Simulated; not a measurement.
SiH: frequency calculation

- system: SiH, multiplicity 2, SMILES [SiH]
- method: HF/3-21G, UHF

The geometry was optimised with HF/3-21G. Figures and captions count atoms from 1; the log counts them from 0 in places.

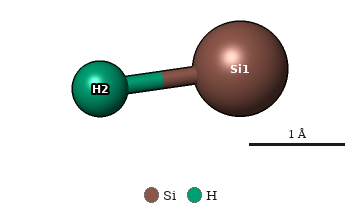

**Figure 1.** The structure (ball-and-stick view, seen at a tilt; atoms are numbered from 1 in the order of the input).

## Input
```yaml
crystal:
  periodic: [false, false, false]
  atoms:
    - symbol: Si
      position_ang: [-0.000000, 0.000000, -0.012184]
    - symbol: H
      position_ang: [0.000000, -0.000000, 1.528744]
basis:
  gaussian:
    orbitals: 3-21G.json
total_charge: 0
magnetization:
  spin_polarized: true
  initial_magnetization: 1
hamiltonian:
  xc: hf
phonons:
  temperatures: {t_min: 298.15, t_max: 298.15, t_step: 1}
```

Launched with:
```bash
dft run job.yaml --threads 1 --pin off --max-ram 3480MiB --events-out events.jsonl --progress --plain --runs-dir runs
```

## Output
```
Functional definition: HF
  name "HF"
  exchange = exact_x
  correlation = 0
178 factors; integrals over basis functions are off by at most 3.0e-4 eV
mean field evaluation 1: about -7834.1950 eV, gradient 3.4e0 eV
mean field evaluation 2: about -7834.1949 eV, gradient 3.4e0 eV
mean field evaluation 4: about -7834.3523 eV, gradient 3.0e-1 eV
mean field evaluation 8: about -7834.3542 eV, gradient 2.2e-5 eV
mean field evaluation 16: about -7834.1879 eV, gradient 1.1e0 eV
mean field evaluation 32: about -7834.1949 eV, gradient 3.4e0 eV
mean field -7834.35419566 eV, -287.9072063744 hartree, gradient 1.2e-5 eV, S^2 0.753273; 0 other end points of the search recorded, 0 dependent functions left out
the calculation of the forces begins
reference -7834.35419566 eV, -287.9072063744 hartree; 8, 7 occupied and 7, 8 virtual orbitals, 178 factors
these checks for a lower state are left out or cut short: stability, starts, cluster_reference, orbital_swaps, neighbouring_geometries, increment
178 factors; integrals over basis functions are off by at most 3.0e-4 eV
mean field -7834.35419566 eV, -287.9072063744 hartree, gradient 1.3e-6 eV, S^2 0.753273; 0 other end points of the search recorded, 0 dependent functions left out
the calculation of the forces begins
reference -7834.35419566 eV, -287.9072063744 hartree; 8, 7 occupied and 7, 8 virtual orbitals, 178 factors
these checks for a lower state are left out or cut short: stability, starts, cluster_reference, orbital_swaps, neighbouring_geometries, increment
178 factors; integrals over basis functions are off by at most 3.0e-4 eV
mean field -7834.35419566 eV, -287.9072063744 hartree, gradient 1.3e-6 eV, S^2 0.753273; 0 other end points of the search recorded, 0 dependent functions left out
the calculation of the forces begins
reference -7834.35419566 eV, -287.9072063744 hartree; 8, 7 occupied and 7, 8 virtual orbitals, 178 factors
these checks for a lower state are left out or cut short: stability, starts, cluster_reference, orbital_swaps, neighbouring_geometries, increment
178 factors; integrals over basis functions are off by at most 3.0e-4 eV
mean field -7834.35419566 eV, -287.9072063744 hartree, gradient 5.4e-7 eV, S^2 0.753273; 0 other end points of the search recorded, 0 dependent functions left out
the calculation of the forces begins
reference -7834.35419566 eV, -287.9072063744 hartree; 8, 7 occupied and 7, 8 virtual orbitals, 178 factors
these checks for a lower state are left out or cut short: stability, starts, cluster_reference, orbital_swaps, neighbouring_geometries, increment
178 factors; integrals over basis functions are off by at most 3.0e-4 eV
mean field evaluation 64: about -7834.3542 eV, gradient 5.4e-7 eV
mean field -7834.35419566 eV, -287.9072063744 hartree, gradient 5.4e-7 eV, S^2 0.753273; 0 other end points of the search recorded, 0 dependent functions left out
the calculation of the forces begins
reference -7834.35419566 eV, -287.9072063744 hartree; 8, 7 occupied and 7, 8 virtual orbitals, 178 factors
these checks for a lower state are left out or cut short: stability, starts, cluster_reference, orbital_swaps, neighbouring_geometries, increment
178 factors; integrals over basis functions are off by at most 3.0e-4 eV
mean field -7834.35414898 eV, -287.9072046592 hartree, gradient 2.7e-6 eV, S^2 0.753268; 0 other end points of the search recorded, 0 dependent functions left out
the calculation of the forces begins
reference -7834.35414898 eV, -287.9072046592 hartree; 8, 7 occupied and 7, 8 virtual orbitals, 178 factors
these checks for a lower state are left out or cut short: stability, starts, cluster_reference, orbital_swaps, neighbouring_geometries, increment
178 factors; integrals over basis functions are off by at most 3.0e-4 eV
mean field -7834.35415038 eV, -287.9072047106 hartree, gradient 3.0e-6 eV, S^2 0.753278; 0 other end points of the search recorded, 0 dependent functions left out
the calculation of the forces begins
reference -7834.35415038 eV, -287.9072047106 hartree; 8, 7 occupied and 7, 8 virtual orbitals, 178 factors
these checks for a lower state are left out or cut short: stability, starts, cluster_reference, orbital_swaps, neighbouring_geometries, increment
178 factors; integrals over basis functions are off by at most 3.0e-4 eV
mean field -7834.35419566 eV, -287.9072063744 hartree, gradient 1.3e-6 eV, S^2 0.753273; 0 other end points of the search recorded, 0 dependent functions left out
the calculation of the forces begins
reference -7834.35419566 eV, -287.9072063744 hartree; 8, 7 occupied and 7, 8 virtual orbitals, 178 factors
these checks for a lower state are left out or cut short: stability, starts, cluster_reference, orbital_swaps, neighbouring_geometries, increment
178 factors; integrals over basis functions are off by at most 3.0e-4 eV
mean field -7834.35419566 eV, -287.9072063744 hartree, gradient 1.3e-6 eV, S^2 0.753273; 0 other end points of the search recorded, 0 dependent functions left out
the calculation of the forces begins
reference -7834.35419566 eV, -287.9072063744 hartree; 8, 7 occupied and 7, 8 virtual orbitals, 178 factors
these checks for a lower state are left out or cut short: stability, starts, cluster_reference, orbital_swaps, neighbouring_geometries, increment
178 factors; integrals over basis functions are off by at most 3.0e-4 eV
mean field evaluation 96: about -7834.3542 eV, gradient 3.6e-5 eV
mean field -7834.35419566 eV, -287.9072063744 hartree, gradient 5.4e-7 eV, S^2 0.753273; 0 other end points of the search recorded, 0 dependent functions left out
the calculation of the forces begins
reference -7834.35419566 eV, -287.9072063744 hartree; 8, 7 occupied and 7, 8 virtual orbitals, 178 factors
these checks for a lower state are left out or cut short: stability, starts, cluster_reference, orbital_swaps, neighbouring_geometries, increment
178 factors; integrals over basis functions are off by at most 3.0e-4 eV
mean field -7834.35419566 eV, -287.9072063744 hartree, gradient 5.4e-7 eV, S^2 0.753273; 0 other end points of the search recorded, 0 dependent functions left out
the calculation of the forces begins
reference -7834.35419566 eV, -287.9072063744 hartree; 8, 7 occupied and 7, 8 virtual orbitals, 178 factors
these checks for a lower state are left out or cut short: stability, starts, cluster_reference, orbital_swaps, neighbouring_geometries, increment
178 factors; integrals over basis functions are off by at most 3.0e-4 eV
mean field -7834.35415038 eV, -287.9072047106 hartree, gradient 3.0e-6 eV, S^2 0.753278; 0 other end points of the search recorded, 0 dependent functions left out
the calculation of the forces begins
reference -7834.35415038 eV, -287.9072047106 hartree; 8, 7 occupied and 7, 8 virtual orbitals, 178 factors
these checks for a lower state are left out or cut short: stability, starts, cluster_reference, orbital_swaps, neighbouring_geometries, increment
178 factors; integrals over basis functions are off by at most 3.0e-4 eV
mean field -7834.35414898 eV, -287.9072046592 hartree, gradient 2.7e-6 eV, S^2 0.753268; 0 other end points of the search recorded, 0 dependent functions left out
the calculation of the forces begins
reference -7834.35414898 eV, -287.9072046592 hartree; 8, 7 occupied and 7, 8 virtual orbitals, 178 factors
Total energy: -7834.35419566 eV, -287.9072063744 hartree
Atom 0 at     0.000000     0.000000    -0.012184 Å, force    -0.000000    -0.000000    -0.000210 eV/Å
Atom 1 at     0.000000     0.000000     1.528744 Å, force    -0.000000    -0.000000     0.000210 eV/Å
Dipole moment:    -0.000000     0.000000     0.101378 e Å
Vibrations: 2027.64 cm⁻¹, zero-point energy 0.125698 eV
```

## Summary

- outcome: converged
- total energy: −287.907206 hartree
- basis functions: 15
- largest force: 0.000 eV/Å
- ⟨S²⟩: 0.753
- zero-point energy: 0.004619 hartree
- dipole moment: 0.49 D
- wavenumbers, lowest and highest: 2028 cm⁻¹
- hardware: 1 thread of Arm Neoverse V1, 24 GiB of memory available, shared host
- wall time: 0.58 s
- peak memory: 0.082 GiB
